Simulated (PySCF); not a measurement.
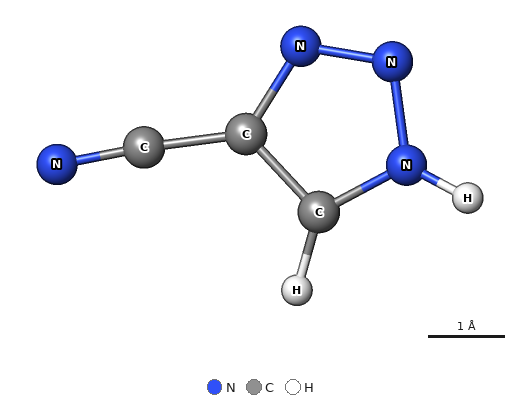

*The input geometry (ball-and-stick view, seen at a tilt).*

# C₃H₂N₄: NMR shielding calculation

C₃H₂N₄, SMILES N#Cc1c[nH]nn1, computed with GIAO PBE0/pcSseg-1 NMR shielding, non-relativistic, gas phase (PySCF 2.14.0).

The geometry comes from this level: GFN2-xTB, MD frame at 425 fs, 400 K. It belongs to a series of runs on one base structure; here: MD frame at 425 fs, 400 K. Figures and captions count atoms from 1; the log counts them from 0 in places.

The input
```
{"job": {"kind": "nmr", "xc": "PBE0", "basis": "pcSseg-1", "pop": false}, "charge": 0, "multiplicity": 1}
N      3.061900    -1.144600    -0.847000
C      1.999000    -0.922800    -0.404700
C      0.752600    -0.545000     0.025900
C     -0.349900    -0.191000    -0.803900
N     -1.308700     0.284300     0.020600
N     -0.871900     0.180200     1.326900
N      0.290600    -0.341400     1.300700
H     -0.305400    -0.456300    -1.868700
H     -2.129500     0.729900    -0.255400
```

The first line tells a small driver script what to run in PySCF; the rest is the geometry in Å.

Command:
```bash
OMP_NUM_THREADS=1 python <driver script> task.json out
```

Output
```
coarse grid: 8752 points
cycle   1  E = -333.9289854650  dE =  1.414e+00  |g| = 4.999e-01  |ddm| = 3.191e+00
cycle   2  E = -333.7259791820  dE =  2.030e-01  |g| = 1.056e+00  |ddm| = 1.594e+00
cycle   3  E = -333.9926329434  dE = -2.667e-01  |g| = 1.079e-01  |ddm| = 1.068e+00
cycle   4  E = -333.9927879953  dE = -1.551e-04  |g| = 1.035e-01  |ddm| = 1.533e-01
cycle   5  E = -333.9950969168  dE = -2.309e-03  |g| = 1.675e-02  |ddm| = 8.549e-02
cycle   6  E = -333.9951434088  dE = -4.649e-05  |g| = 7.460e-03  |ddm| = 1.674e-02
cycle   7  E = -333.9951558245  dE = -1.242e-05  |g| = 1.539e-03  |ddm| = 7.570e-03
cycle   8  E = -333.9951563040  dE = -4.795e-07  |g| = 3.967e-04  |ddm| = 1.418e-03
final grid: 88336 points
cycle   9  E = -334.0309672033  dE = -2.163e-05  |g| = 4.804e-03  |ddm| = 2.780e-02
cycle  10  E = -334.0309657908  dE =  1.412e-06  |g| = 5.561e-03  |ddm| = 9.174e-03
cycle  11  E = -334.0309716278  dE = -5.837e-06  |g| = 1.822e-03  |ddm| = 5.085e-03
cycle  12  E = -334.0309723661  dE = -7.383e-07  |g| = 4.806e-04  |ddm| = 1.652e-03
cycle  13  E = -334.0309724116  dE = -4.546e-08  |g| = 1.457e-04  |ddm| = 4.723e-04
cycle  14  E = -334.0309724157  dE = -4.120e-09  |g| = 6.046e-05  |ddm| = 1.447e-04
cycle  15  E = -334.0309724164  dE = -6.845e-10  |g| = 2.104e-05  |ddm| = 4.779e-05
```

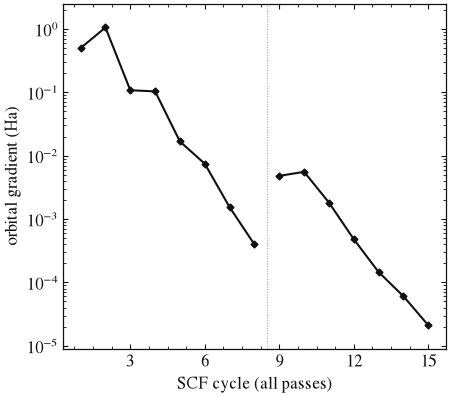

*Convergence of the self-consistent field: orbital gradient against the SCF cycle. The dotted line marks the change from a coarse to the final integration grid.*

The first 8 cycles use a coarse grid, the final grid takes over at cycle 9, and the field converges after 15 cycles in all.

```
converged SCF energy = -334.0309724164

GIAO shielding tensors (ppm)
atom      isotropic    diamagn.    paramagn.     s11        s22        s33       span
  0 N      -88.847     338.786    -427.633   -262.441   -190.663    186.564    449.005
  1 C       66.408     256.627    -190.219    -50.770    -44.831    294.826    345.596
  2 C       51.983     253.097    -201.114    -36.855     75.148    117.657    154.512
  3 C       33.353     250.840    -217.487    -73.135     25.444    147.751    220.885
  4 N       15.292     325.271    -309.979   -137.949     56.724    127.100    265.048
  5 N     -138.067     314.520    -452.587   -405.521   -108.715    100.033    505.555
  6 N     -153.008     321.301    -474.309   -472.942   -182.644    196.561    669.503
  7 H       22.315      28.780      -6.465     20.417     21.602     24.926      4.509
  8 H       20.927      32.710     -11.783     18.060     21.465     23.257      5.196
```

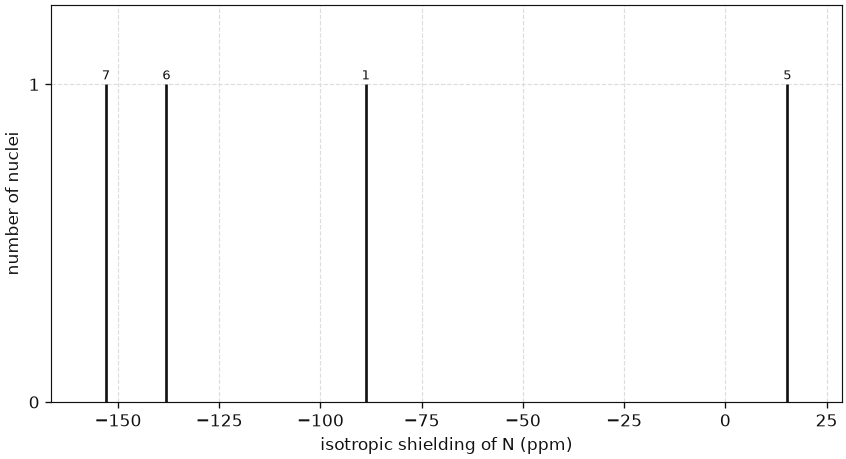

*Isotropic shieldings of the nitrogen nuclei in this fixed geometry, labelled by atom number; shielding grows to the right, so chemical shift grows to the left.*

The least shielded is N7 (−153.0 ppm), the most shielded N5 (15.3 ppm).

Key numbers

| quantity | value |
| --- | --- |
| outcome | converged |
| total energy | −334.030972 hartree |
| HOMO | −8.18 eV |
| LUMO | −1.61 eV |
| dipole moment | 6.05 D |
| isotropic shielding, N | −153.0 to 15.3 ppm |
| isotropic shielding, C | 33.4 to 66.4 ppm |
| isotropic shielding, H | 20.9 to 22.3 ppm |
| hardware | 1 CPU thread, shared host |
| wall time | 20 s |
| peak memory | 0.61 GiB |

Hardware: one thread of AMD EPYC. The machine was shared with other jobs.
